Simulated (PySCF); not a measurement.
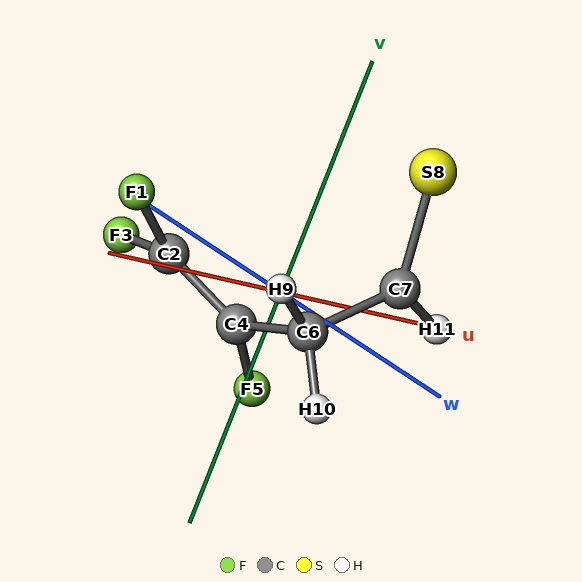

The lines u, v and w are the principal axes of the g tensor. Charge −1, doublet. The geometry was computed by an optimisation with GFN2-xTB. No frequency run is at hand to confirm it as a minimum. Level of theory: UKS B3LYP, pcH-1 on C F H S, non-relativistic, mean-field spin-orbit, GIAO (PySCF 2.14.0).

Question. Along which axis does g lie farthest from the free-electron value?

Answer. Along v (nearly parallel to the C7–S8 bond): the shift is 13075 ppm.

Give the principal values and shifts.

```csv
axis,g,shift (ppm)
u,2.00962,7301
v,2.01539,13075
w,2.00201,−312
```

Run time: the PySCF run behind this (11 atoms in its input) took 65 s (wall time) on one thread of Arm Neoverse V2, with a peak memory of 0.92 GiB. The host was shared, so the time is rough.
